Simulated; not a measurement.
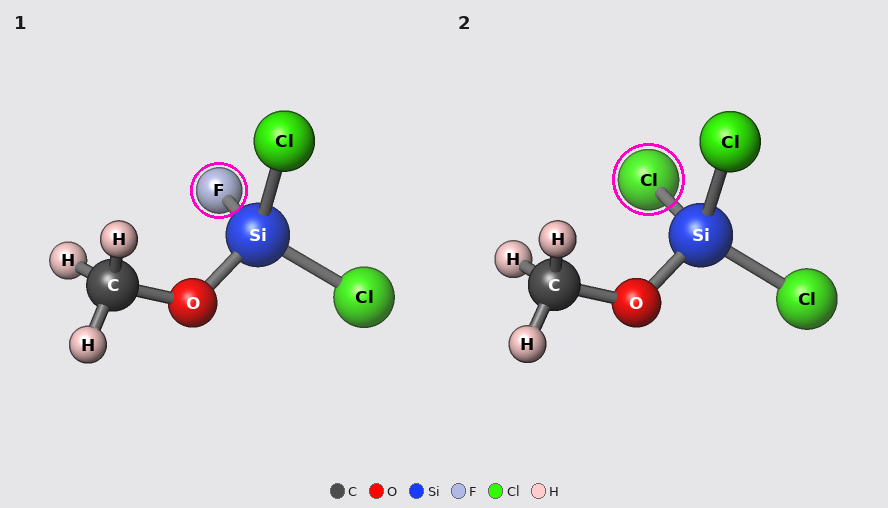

2 molecules with one skeleton, seen from the same side and at one scale; the atom that differs is circled. Charge 0, singlet. Computed geometries: PBE0-D4/def2-TZVP optimisations, one conformation each. Properties computed with an electronic-structure code.

One atom differs, called X below: F in panel 1, Cl in panel 2. Their formulas are CH3Cl2FOSi (`CO[Si](F)(Cl)Cl`), CH3Cl3OSi (`CO[Si](Cl)(Cl)Cl`).

In which is the dipole moment larger (B3LYP-D4/def2-TZVPP)?

Answer. In panel 1 (X = F).

In which is the HOMO–LUMO gap larger (PBE0-D4/def2-QZVPP)?

Answer. In panel 1 (X = F).

Give the values. With PBE0-D4/def2-TZVP: length of X–Si (Å), mean angle X–Si–Cl (°). With PBE0-D4/def2-QZVPP: HOMO energy (Kohn–Sham orbital) (eV), HOMO–LUMO gap (eV). With B3LYP-D4/def2-TZVPP: dipole moment (D).

```
                            quantity  1 (F)  2 (Cl)   2 − 1
                  length of X–Si (Å)  1.581   2.033  +0.452
              mean angle X–Si–Cl (°)  107.5   108.9    +1.4
HOMO energy (Kohn–Sham orbital) (eV)  −9.25   −9.10   +0.15
                  HOMO–LUMO gap (eV)   9.47    9.01   −0.46
                   dipole moment (D)   2.02    1.91   −0.11
```

Wall-clock times with 9 atoms in the input: B3LYP-D4/def2-TZVPP single point (2 runs), 4.1 to 7.5 s each; PBE0-D4/def2-QZVPP single point (2 runs), 6 to 14 s each; PBE0-D4/def2-TZVP relaxation (2 runs), 23 to 37 s each. They ran on 4 threads of Arm Neoverse V1 (where recorded). This isn't a like-for-like benchmark. Some hosts were shared, and the program was a development build.
